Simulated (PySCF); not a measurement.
**CH$_{7}$FN$_{2}$SSi: spin–spin coupling calculation**

- system: CH$_{7}$FN$_{2}$SSi, SMILES CS[Si](N)(N)F
- method: r2SCAN/aug-cc-pVDZ indirect spin-spin coupling, non-relativistic, gas phase (PySCF 2.14.0)

The run did not end well. The geometry comes from this level: GFN2-xTB.

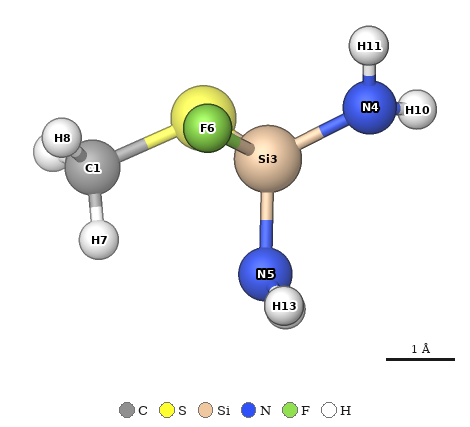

Fig. 1: The structure as given in the input (ball-and-stick view, seen at a tilt; atoms are numbered from 1 in the order of the input). Bond lengths as drawn: C–H 1.08 Å, C–S 1.82 Å, F–Si 1.61 Å, H–N 1.01 Å, N–Si 1.71 to 1.72 Å and S–Si 2.15 Å.

## The input
```
{"job": {"kind": "j", "xc": "r2SCAN", "basis": "aug-cc-pVDZ", "scf": {"max_cycle": 5, "guess": "1e"}}, "charge": 0, "multiplicity": 1}
C      2.126233    -0.881822    -0.074211
S      0.438530    -1.564244    -0.039585
Si    -0.670687     0.216069     0.415423
N     -2.310277    -0.077756     0.830974
N     -0.361619     1.331613    -0.846726
F     -0.058933     0.912253     1.733585
H      2.190301    -0.108261    -0.832196
H      2.368397    -0.477516     0.902953
H      2.791327    -1.704447    -0.314664
H     -2.878787    -0.625780     0.207561
H     -2.507925    -0.332077     1.785440
H     -0.448645     1.032559    -1.803103
H     -0.682304     2.279895    -0.740363
```

The first line tells a small driver script what to run in PySCF; the rest is the geometry in Å.

Run on 1 CPU thread, shared host.

Launched with:
```bash
OMP_NUM_THREADS=1 python <driver script> task.json out
```

## Output
```
final grid: 106072 points
cycle   1  E = -728.4259158072  dE =  1.416e+02  |g| = 1.287e+01  |ddm| = 2.928e+02
cycle   2  E = -783.7911492551  dE = -5.537e+01  |g| = 1.509e+01  |ddm| = 3.211e+02
cycle   3  E = -897.4297115429  dE = -1.136e+02  |g| = 9.246e+00  |ddm| = 1.852e+02
cycle   4  E = -915.8122777527  dE = -1.838e+01  |g| = 8.645e+00  |ddm| = 9.033e+01
cycle   5  E = -938.5444146586  dE = -2.273e+01  |g| = 1.954e+00  |ddm| = 2.713e+01
SCF not converged, last energy = -938.5444146586
```

## What the run reported

| quantity | value |
| --- | --- |
| outcome | not converged |
| total energy | −938.544415 hartree |
| HOMO | −6.39 eV |
| LUMO | −5.45 eV |
| dipole moment | 9.30 D |
| wall time | 18 s |
| peak memory | 0.52 GiB |

Some settings of this run were drawn to be unusual or wrong. The run did not converge. At least one of its steps failed, so the values that rest on that step are not results.

Hardware used: one thread of Intel Xeon Platinum 8488C. The machine was shared with other jobs.
